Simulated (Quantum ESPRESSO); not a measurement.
Relaxation of cell and atoms, with input and output: SrBeCl$_{4}$

The run: relaxation of cell and atoms of SrBeCl$_{4}$ (6 atoms in the cell). Method and program: Kohn-Sham DFT of a periodic cell, PBE, SG15 PBE 1.2 (Quantum ESPRESSO 7.5).

The structure was built on a prototype by a generator; it need not be a known phase. The run did not end well.

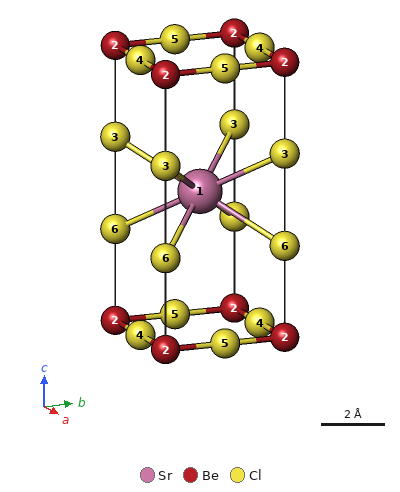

Figure 1. The input geometry (ball-and-stick view of the cell of the calculation, seen slightly off an axis; atoms are numbered from 1 in the order of the input).

Input
```
&CONTROL
  calculation = 'vc-relax'
  prefix = 'pwscf'
  outdir = './tmp'
  pseudo_dir = './pseudo'
  tprnfor = .true.
  tstress = .true.
  disk_io = 'low'
  nstep = 40
  forc_conv_thr = 0.0004
  etot_conv_thr = 1d-05
/
&SYSTEM
  ibrav = 0
  nat = 6
  ntyp = 3
  ecutwfc = 70
  nbnd = 30
  occupations = 'smearing'
  smearing = 'fd'
  degauss = 0.00367493
/
&ELECTRONS
  conv_thr = 1.2d-09
  electron_maxstep = 120
  mixing_beta = 0.5
/
&IONS
  ion_dynamics = 'bfgs'
/
&CELL
  cell_dynamics = 'bfgs'
  press = 0
  press_conv_thr = 0.3
/
ATOMIC_SPECIES
Sr    87.6200 Sr_ONCV_PBE-1.2.upf
Be     9.0122 Be_ONCV_PBE-1.2.upf
Cl    35.4500 Cl_ONCV_PBE-1.2.upf
CELL_PARAMETERS bohr
   7.8638685005    0.0000000000    0.0000000000
   0.0000000000    7.8638685005    0.0000000000
   0.0000000000    0.0000000000   17.2469634216
ATOMIC_POSITIONS bohr
Sr     3.9319342502    3.9319342502    8.6234817108
Be     0.0000000000    0.0000000000    0.0000000000
Cl     0.0000000000    0.0000000000   11.5157974766
Cl     3.9319342502    0.0000000000    0.0000000000
Cl     0.0000000000    3.9319342502    0.0000000000
Cl     0.0000000000    0.0000000000    5.7311659450
K_POINTS automatic
3 3 1 0 0 0
```

Run on 1 thread of Arm Neoverse N1, 98 GiB of memory available, shared host.

Launched with:
```bash
OMP_NUM_THREADS=1 pw.x -in pw.in > pw.out
```

Output
```
This program is part of the open-source Quantum ESPRESSO suite
     for quantum simulation of materials; please cite
         "P. Giannozzi et al., J. Phys.:Condens. Matter 21 395502 (2009);
         "P. Giannozzi et al., J. Phys.:Condens. Matter 29 465901 (2017);
         "P. Giannozzi et al., J. Chem. Phys. 152 154105 (2020);
          URL
     in publications or presentations arising from this work. More details at

     Message from routine setup:
     using ibrav=0 with symmetry is DISCOURAGED, use correct ibrav instead

     G-vector sticks info
     --------------------
     sticks:   dense  smooth     PW     G-vecs:    dense   smooth      PW
     Sum        1369    1369    373                84387    84387   11995

     Using Slab Decomposition

     bravais-lattice index     =            0
     lattice parameter (alat)  =       7.8639  a.u.
     unit-cell volume          =    1066.5596 (a.u.)^3
     number of atoms/cell      =            6
     number of atomic types    =            3
     number of electrons       =        42.00
     number of Kohn-Sham states=           30
     kinetic-energy cutoff     =      70.0000  Ry
     charge density cutoff     =     280.0000  Ry
     scf convergence threshold =      1.2E-09
     mixing beta               =       0.5000
     number of iterations used =            8  plain     mixing
     energy convergence thresh.=      1.0E-05
     force convergence thresh. =      4.0E-04
     press convergence thresh. =      3.0E-01
     Exchange-correlation= PBE
                           (   1   4   3   4   0   0   0)
     nstep                     =           40

     celldm(1)=   7.863869  celldm(2)=   0.000000  celldm(3)=   0.000000
     celldm(4)=   0.000000  celldm(5)=   0.000000  celldm(6)=   0.000000

     crystal axes: (cart. coord. in units of alat)
               a(1) = (   1.000000   0.000000   0.000000 )
               a(2) = (   0.000000   1.000000   0.000000 )
               a(3) = (   0.000000   0.000000   2.193191 )

     reciprocal axes: (cart. coord. in units 2 pi/alat)
               b(1) = (  1.000000  0.000000  0.000000 )
               b(2) = (  0.000000  1.000000  0.000000 )
               b(3) = (  0.000000  0.000000  0.455957 )

     PseudoPot. # 1 for Sr read from file:
     Sr_ONCV_PBE-1.2.upf
     Pseudo is Norm-conserving, Zval = 10.0
     Generated using ONCVPSP code by D. R. Hamann
     Using radial grid of  602 points,  6 beta functions with:
                l(1) =   0
                l(2) =   0
                l(3) =   1
                l(4) =   1
                l(5) =   2
                l(6) =   2

     PseudoPot. # 2 for Be read from file:
     Be_ONCV_PBE-1.2.upf
     Pseudo is Norm-conserving, Zval =  4.0
     Generated using ONCVPSP code by D. R. Hamann
     Using radial grid of  602 points,  4 beta functions with:
                l(1) =   0
                l(2) =   0
                l(3) =   1
                l(4) =   1

     PseudoPot. # 3 for Cl read from file:
     Cl_ONCV_PBE-1.2.upf
     Pseudo is Norm-conserving, Zval =  7.0
     Generated using ONCVPSP code by D. R. Hamann
     Using radial grid of  602 points,  4 beta functions with:
                l(1) =   0
                l(2) =   0
                l(3) =   1
                l(4) =   1

     atomic species   valence    mass     pseudopotential
     Sr               10.00    87.62000     Sr( 1.00)
     Be                4.00     9.01220     Be( 1.00)
     Cl                7.00    35.45000     Cl( 1.00)

     16 Sym. Ops., with inversion, found

   Cartesian axes

     site n.     atom                  positions (alat units)
         1        Sr     tau(   1) = (   0.5000000   0.5000000   1.0965954  )
         2        Be     tau(   2) = (   0.0000000   0.0000000   0.0000000  )
         3        Cl     tau(   3) = (   0.0000000   0.0000000   1.4643934  )
         4        Cl     tau(   4) = (   0.5000000   0.0000000   0.0000000  )
         5        Cl     tau(   5) = (   0.0000000   0.5000000   0.0000000  )
         6        Cl     tau(   6) = (   0.0000000   0.0000000   0.7287973  )

     number of k points=     3  Fermi-Dirac smearing, width (Ry)=  0.0037
                       cart. coord. in units 2pi/alat
        k(    1) = (   0.0000000   0.0000000   0.0000000), wk =   0.2222222
        k(    2) = (   0.0000000   0.3333333   0.0000000), wk =   0.8888889
        k(    3) = (   0.3333333   0.3333333   0.0000000), wk =   0.8888889

     Dense  grid:    84387 G-vectors     FFT dimensions: (  45,  45,  96)

     Initial potential from superposition of free atoms

     starting charge      41.6756, renormalised to      42.0000
     Starting wfcs are random

     Self-consistent Calculation

     iteration #  1     ecut=    70.00 Ry     beta= 0.50
     Davidson diagonalization with overlap
     ethr =  1.00E-02,  avg # of iterations = 10.0

     Threshold (ethr) on eigenvalues was too large:
     Diagonalizing with lowered threshold

     Davidson diagonalization with overlap
     ethr =  4.15E-04,  avg # of iterations =  4.0

     total energy              =    -210.22174859 Ry
     estimated scf accuracy    <       0.18443180 Ry

     iteration #  2     ecut=    70.00 Ry     beta= 0.50
     Davidson diagonalization with overlap
     ethr =  4.39E-04,  avg # of iterations =  2.0

     total energy              =    -210.25671181 Ry
     estimated scf accuracy    <       0.01344686 Ry

     iteration #  3     ecut=    70.00 Ry     beta= 0.50
     Davidson diagonalization with overlap
     ethr =  3.20E-05,  avg # of iterations =  3.3

     total energy              =    -210.25893800 Ry
     estimated scf accuracy    <       0.00262984 Ry

     iteration #  4     ecut=    70.00 Ry     beta= 0.50
     Davidson diagonalization with overlap
     ethr =  6.26E-06,  avg # of iterations =  4.7

     total energy              =    -210.25925138 Ry
     estimated scf accuracy    <       0.00014947 Ry

     iteration #  5     ecut=    70.00 Ry     beta= 0.50
     Davidson diagonalization with overlap
     ethr =  3.56E-07,  avg # of iterations =  3.3

     total energy              =    -210.25928046 Ry
     estimated scf accuracy    <       0.00000697 Ry

     iteration #  6     ecut=    70.00 Ry     beta= 0.50
     Davidson diagonalization with overlap
     ethr =  1.66E-08,  avg # of iterations =  2.7

     total energy              =    -210.25928308 Ry
     estimated scf accuracy    <       0.00000059 Ry

     iteration #  7     ecut=    70.00 Ry     beta= 0.50
     Davidson diagonalization with overlap
     ethr =  1.41E-09,  avg # of iterations =  2.0

     total energy              =    -210.25928331 Ry
     estimated scf accuracy    <       0.00000003 Ry

     iteration #  8     ecut=    70.00 Ry     beta= 0.50
     Davidson diagonalization with overlap
     ethr =  8.24E-11,  avg # of iterations =  3.0

     total energy              =    -210.25928333 Ry
     estimated scf accuracy    <          2.1E-09 Ry

     iteration #  9     ecut=    70.00 Ry     beta= 0.50
     Davidson diagonalization with overlap
     ethr =  4.98E-12,  avg # of iterations =  3.0

     End of self-consistent calculation

          k = 0.0000 0.0000 0.0000 ( 10553 PWs)   bands (ev):

   -97.5763 -32.8477 -14.7698 -14.6906 -14.6906 -11.7544 -11.2438 -10.8223
    -9.5316  -1.6525  -1.6525  -0.4587  -0.1949   0.7314   0.7314   0.9591
     0.9591   2.2751   2.5140   3.1898   3.1898   5.3883   5.7048   6.6993
     7.6867   8.2075   8.7208   8.7467   8.7467  10.8734

          k = 0.0000 0.3333 0.0000 ( 10547 PWs)   bands (ev):

   -97.5763 -32.8430 -14.8219 -14.7446 -14.6796 -11.3510 -11.0750 -10.8182
   -10.2019  -1.2707  -1.1414  -0.2630  -0.0006   0.1500   0.5930   0.5978
     1.0943   1.9725   2.1636   2.2052   2.3351   6.3173   7.2805   7.3817
     7.6180   8.0616   8.2708   8.6484   9.4379  10.7288

          k = 0.3333 0.3333 0.0000 ( 10523 PWs)   bands (ev):

   -97.5763 -32.8384 -14.7931 -14.7740 -14.7299 -11.1986 -10.9421 -10.7776
   -10.4420  -2.8709  -0.1245  -0.0162   0.1480   0.1977   0.2841   0.2909
     0.9906   1.4971   1.9520   2.1362   4.0051   7.2290   7.7222   7.8183
     8.1071   8.1961   8.3017   8.4656   9.1953   9.9147

     the Fermi energy is     4.7313 ev

!    total energy              =    -210.25928333 Ry
     estimated scf accuracy    <          8.2E-11 Ry
     smearing contrib. (-TS)   =      -0.00000005 Ry
     internal energy E=F+TS    =    -210.25928329 Ry

     The total energy is F=E-TS. E is the sum of the following terms:
     one-electron contribution =     -72.87089025 Ry
     hartree contribution      =      44.53664171 Ry
     xc contribution           =     -36.19944869 Ry
     ewald contribution        =    -145.72558605 Ry

     convergence has been achieved in   9 iterations

     Forces acting on atoms (cartesian axes, Ry/au):

     atom    1 type  1   force =     0.00000000    0.00000000    0.00000000
     atom    2 type  2   force =     0.00000000    0.00000000    0.00000000
     atom    3 type  3   force =     0.00000000    0.00000000    0.00058584
     atom    4 type  3   force =     0.00000000    0.00000000    0.00000000
     atom    5 type  3   force =     0.00000000    0.00000000    0.00000000
     atom    6 type  3   force =     0.00000000    0.00000000   -0.00058584

     Total force =     0.000829     Total SCF correction =     0.000002

     Computing stress (Cartesian axis) and pressure

          total   stress  (Ry/bohr**3)                   (kbar)     P=        0.97
   0.00001500   0.00000000   0.00000000            2.21        0.00        0.00
   0.00000000   0.00001500   0.00000000            0.00        2.21        0.00
   0.00000000   0.00000000  -0.00001017            0.00        0.00       -1.50

     BFGS Geometry Optimization
     Energy error            =      1.5E-05 Ry
     Gradient error          =      5.9E-04 Ry/Bohr
     Cell gradient error     =      2.2E+00 kbar

     number of scf cycles    =   1
     number of bfgs steps    =   0

     enthalpy           new  =    -210.2592833348 Ry

     new trust radius        =       0.0024496534 bohr
     new conv_thr            =       0.0000000012 Ry

     new unit-cell volume =   1067.08847 a.u.^3 (   158.12620 Ang^3 )
     density =      2.50386 g/cm^3

CELL_PARAMETERS (bohr)
   7.866817796   0.000000000   0.000000000
   0.000000000   7.866817796   0.000000000
   0.000000000   0.000000000  17.242579828

ATOMIC_POSITIONS (bohr)
Sr               3.9334088981        3.9334088981        8.6212899142
Be               0.0000000000        0.0000000000        0.0000000000
Cl               0.0000000000        0.0000000000       11.5134562470
Cl               3.9334088981        0.0000000000        0.0000000000
Cl               0.0000000000        3.9334088981        0.0000000000
Cl               0.0000000000        0.0000000000        5.7291235815

     NEW-OLD atomic charge density approx. for the potential
     New effective cutoffs (rho, wfc):  280.04   70.01

     Self-consistent Calculation

     iteration #  1     ecut=    70.00 Ry     beta= 0.50
     Davidson diagonalization with overlap
     ethr =  1.00E-06,  avg # of iterations =  2.0

     Threshold (ethr) on eigenvalues was too large:
     Diagonalizing with lowered threshold

     Davidson diagonalization with overlap
     ethr =  1.04E-09,  avg # of iterations =  4.0

     total energy              =    -210.25929750 Ry
     estimated scf accuracy    <       0.00000059 Ry

[... 74 further cycles ...]
     iteration #  1     ecut=    70.00 Ry     beta= 0.50
     Davidson diagonalization with overlap
     ethr =  1.00E-06,  avg # of iterations =  6.0

     total energy              =    -210.25945789 Ry
     estimated scf accuracy    <       0.00085339 Ry

     iteration #  2     ecut=    70.00 Ry     beta= 0.50
     Davidson diagonalization with overlap
     ethr =  2.03E-06,  avg # of iterations =  2.7

     total energy              =    -210.25976038 Ry
     estimated scf accuracy    <       0.00008356 Ry

     iteration #  3     ecut=    70.00 Ry     beta= 0.50
     Davidson diagonalization with overlap
     ethr =  1.99E-07,  avg # of iterations =  2.0

     total energy              =    -210.25981008 Ry
     estimated scf accuracy    <       0.00001003 Ry

     iteration #  4     ecut=    70.00 Ry     beta= 0.50
     Davidson diagonalization with overlap
     ethr =  2.39E-08,  avg # of iterations =  3.0

     total energy              =    -210.25981255 Ry
     estimated scf accuracy    <       0.00000230 Ry

     iteration #  5     ecut=    70.00 Ry     beta= 0.50
     Davidson diagonalization with overlap
     ethr =  5.47E-09,  avg # of iterations =  2.0

     total energy              =    -210.25981329 Ry
     estimated scf accuracy    <       0.00000018 Ry

     iteration #  6     ecut=    70.00 Ry     beta= 0.50
     Davidson diagonalization with overlap
     ethr =  4.37E-10,  avg # of iterations =  3.0

     total energy              =    -210.25981336 Ry
     estimated scf accuracy    <       0.00000012 Ry

     iteration #  7     ecut=    70.00 Ry     beta= 0.50
     Davidson diagonalization with overlap
     ethr =  2.80E-10,  avg # of iterations =  2.0

     total energy              =    -210.25981338 Ry
     estimated scf accuracy    <          1.6E-09 Ry

     iteration #  8     ecut=    70.00 Ry     beta= 0.50
     Davidson diagonalization with overlap
     ethr =  3.77E-12,  avg # of iterations =  4.0

     total energy              =    -210.25981339 Ry
     estimated scf accuracy    <          2.6E-09 Ry

     iteration #  9     ecut=    70.00 Ry     beta= 0.50
     Davidson diagonalization with overlap
     ethr =  3.77E-12,  avg # of iterations =  2.3

     End of self-consistent calculation

          k = 0.0000 0.0000 0.0000 ( 10553 PWs)   bands (ev):

   -97.0857 -32.5842 -14.4914 -14.4284 -14.4284 -11.3001 -10.7606 -10.5030
    -9.0572  -1.0323  -1.0323  -0.2216   0.1614   1.0600   1.0600   1.2843
     1.2843   2.9077   2.9405   3.6188   3.6188   5.7450   6.0035   7.0025
     8.1893   8.4146   8.9771   8.9771   9.2325  11.6593

          k = 0.0000 0.3290 0.0000 ( 10547 PWs)   bands (ev):

   -97.0857 -32.5802 -14.5427 -14.4705 -14.4188 -11.0138 -10.5220 -10.4967
    -9.6638  -0.8160  -0.6745   0.1358   0.4157   0.4468   0.9128   0.9298
     1.4100   2.5771   2.6470   2.6975   2.9198   6.6880   7.6374   7.6429
     7.8808   8.3237   8.5482   9.0815  10.2668  11.2145

          k = 0.3290 0.3290 0.0000 ( 10523 PWs)   bands (ev):

   -97.0857 -32.5764 -14.5174 -14.5008 -14.4581 -10.9250 -10.4595 -10.3471
    -9.8907  -2.3226   0.2103   0.3754   0.4642   0.5292   0.5798   0.7816
     1.3301   2.0053   2.5621   2.7162   4.3894   7.5898   8.0312   8.0997
     8.3452   8.5510   8.7142   9.2380   9.6231  10.2315

     the Fermi energy is     5.1018 ev

!    total energy              =    -210.25981339 Ry
     estimated scf accuracy    <          1.2E-11 Ry
     smearing contrib. (-TS)   =      -0.00000006 Ry
     internal energy E=F+TS    =    -210.25981332 Ry

     The total energy is F=E-TS. E is the sum of the following terms:
     one-electron contribution =     -67.07296721 Ry
     hartree contribution      =      42.25840811 Ry
     xc contribution           =     -36.19640471 Ry
     ewald contribution        =    -149.24884952 Ry

     convergence has been achieved in   9 iterations

     Forces acting on atoms (cartesian axes, Ry/au):

     atom    1 type  1   force =     0.00000000    0.00000000    0.00000000
     atom    2 type  2   force =     0.00000000    0.00000000    0.00000000
     atom    3 type  3   force =     0.00000000    0.00000000    0.00082756
     atom    4 type  3   force =     0.00000000    0.00000000    0.00000000
     atom    5 type  3   force =     0.00000000    0.00000000    0.00000000
     atom    6 type  3   force =     0.00000000    0.00000000   -0.00082756

     Total force =     0.001170     Total SCF correction =     0.000009

     Computing stress (Cartesian axis) and pressure

          total   stress  (Ry/bohr**3)                   (kbar)     P=       -1.99
  -0.00001961   0.00000000   0.00000000           -2.89        0.00        0.00
   0.00000000  -0.00001961   0.00000000            0.00       -2.89        0.00
   0.00000000   0.00000000  -0.00000133            0.00        0.00       -0.20

     Energy error            =      1.0E-04 Ry
     Gradient error          =      8.3E-04 Ry/Bohr
     Cell gradient error     =      2.9E+00 kbar

     number of scf cycles    =  12
     number of bfgs steps    =  11

     enthalpy           old  =    -210.2597092513 Ry
     enthalpy           new  =    -210.2598133861 Ry

     CASE: enthalpy          _new < enthalpy          _old

     new trust radius        =       0.0049085261 bohr
     new conv_thr            =            2.5E-11 Ry

     new unit-cell volume =   1024.36211 a.u.^3 (   151.79480 Ang^3 )
     density =      2.60830 g/cm^3

CELL_PARAMETERS (bohr)
   7.962421796   0.000000000   0.000000000
   0.000000000   7.962421796   0.000000000
   0.000000000   0.000000000  16.157090042

ATOMIC_POSITIONS (bohr)
Sr               3.9812108979        3.9812108979        8.0785450211
Be               0.0000000000        0.0000000000        0.0000000000
Cl               0.0000000000        0.0000000000       10.9262376846
Cl               3.9812108979        0.0000000000        0.0000000000
Cl               0.0000000000        3.9812108979        0.0000000000
Cl               0.0000000000        0.0000000000        5.2308523577

     NEW-OLD atomic charge density approx. for the potential
     New effective cutoffs (rho, wfc):  316.82   78.80

     Self-consistent Calculation

     iteration #  1     ecut=    70.00 Ry     beta= 0.50
     Davidson diagonalization with overlap
     ethr =  1.00E-06,  avg # of iterations =  2.0

     Threshold (ethr) on eigenvalues was too large:
     Diagonalizing with lowered threshold

     Davidson diagonalization with overlap
```

What the run reported

```json
{"quantity": "outcome", "value": "stopped at the time limit"}
{"quantity": "space group (tolerance 0.01 Å)", "value": "P4/mmm (123)"}
{"quantity": "wall time", "value": "5.2 min"}
{"quantity": "peak memory", "value": "0.14 GiB"}
```

The run was cut off by its time limit, so the output is incomplete. The record of the run, not the program, notes: this file of Cl or I parts from the other sets. Points of doubt noted for this run: coarse mesh; this file of cl or i parts from the other sets.
